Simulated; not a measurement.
# C$_{4}$H$_{5}$GeN (SMILES N#CCC#[C][GeH3]): what the fields show

The calculation's input:

```
crystal:
  periodic: [false, false, false]
  atoms:
    - {symbol: C, position_ang: [-0.542995, -0.286561, -1.549335]}
    - {symbol: C, position_ang: [0.903395, -0.467721, -1.413567]}
    - {symbol: C, position_ang: [1.504867, 0.406202, -0.411280]}
    - {symbol: C, position_ang: [2.012468, 1.131269, 0.422210]}
    - {symbol: Ge, position_ang: [2.788013, 2.274753, 1.730237]}
    - {symbol: "N", position_ang: [-1.685262, -0.153107, -1.666070]}
    - {symbol: H, position_ang: [1.097206, -1.525067, -1.162746]}
    - {symbol: H, position_ang: [1.367692, -0.292683, -2.399592]}
    - {symbol: H, position_ang: [1.791397, 3.396842, 2.048960]}
    - {symbol: H, position_ang: [3.086645, 1.449072, 2.989223]}
    - {symbol: H, position_ang: [4.087292, 2.859570, 1.158967]}
basis:
  gaussian:
    orbitals: def2-SVPD
magnetization:
  spin_polarized: false
  initial_magnetization: 0
hamiltonian:
  xc: pbe0
output:
  forces: true
  orbitals: {seedname: orbitals}
```

Run with:

```sh
dft run input.yaml --threads 2 --pin off --max-ram 5220MiB --events-out events.jsonl --progress --plain --runs-dir runs
```

Geometry: PBE0-D3(BJ)/def2-SVP.

Theory: isolated molecule in a Gaussian basis; Kohn-Sham density functional theory, functional PBE0.

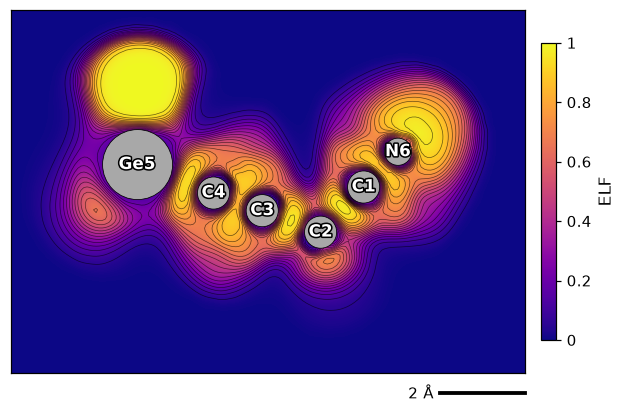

Figure 1. ELF on the plane of atoms C1, C2 and C3. Grey discs cover the atomic cores.

What do the fields say about this system?

Answer.
- The plane passes through C, Ge and N nuclei.
- C–N (1.16 Å): the ELF peaks at about 0.85 between the atoms: a multiple bond.
- C–C (1.22 Å): the ELF peaks at about 0.85 between the atoms; a multiple bond.
- C–Ge (1.90 Å): the ELF peaks at about 0.95 in the valence shell of C, 0.7 Å from its nucleus, and is about 0.65 at the midpoint.
- The ELF also peaks beside N6, away from the bonds: lone-pair regions.

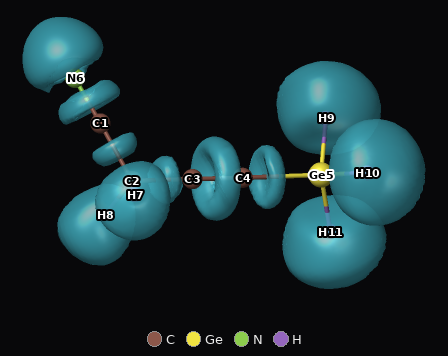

Figure 2. Isosurface of the electron localisation function at 0.8 (cyan), seen at a tilt. Core shells and regions of very low density are left out.

Identify the bonds, lone pairs and shells in this picture.

Answer. At this value the surface marks out three regions between bonded C–C atoms (shared pairs), one region between bonded C–N atoms (shared pairs), five regions around hydrogen nuclei, one lobe of the valence shell of C pointing towards Ge (polar bonds) and one lobe on N, pointing away from the bonds (lone pairs).

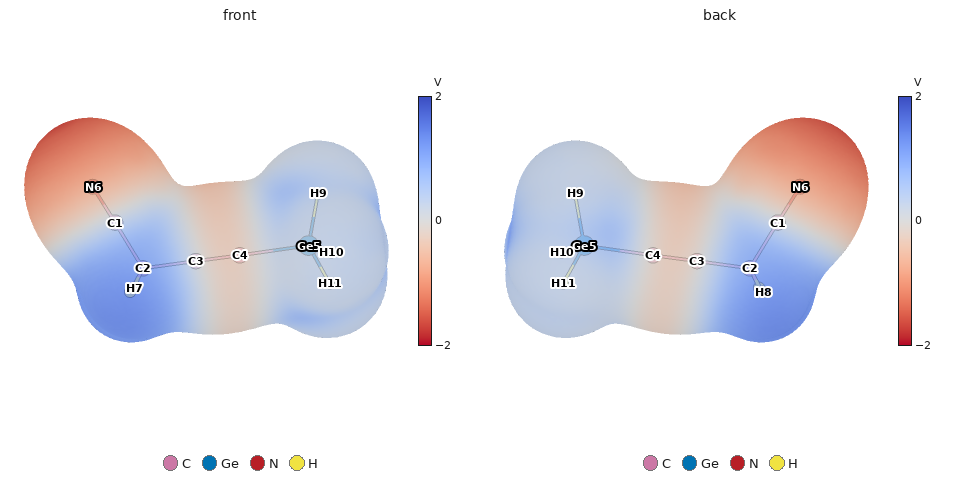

Figure 3. The electrostatic potential painted on the density surface at 0.001 e/bohr³, seen from the front and from behind; red is negative and blue positive.

Which sites attract a positive test charge, and which a negative one?

Answer. A positive charge is drawn to the negative regions and a negative charge to the positive ones. The most negative region (about −1.6 V) lies over N6, the most positive (about +1.4 V) over H7 and H8. N6 is a likely acceptor of a hydrogen bond.

The run behind this (11 atoms in its input) needed 8.1 s (wall time) on 2 threads of Arm Neoverse V2. The host was shared, so the time is rough. The program was a development build.
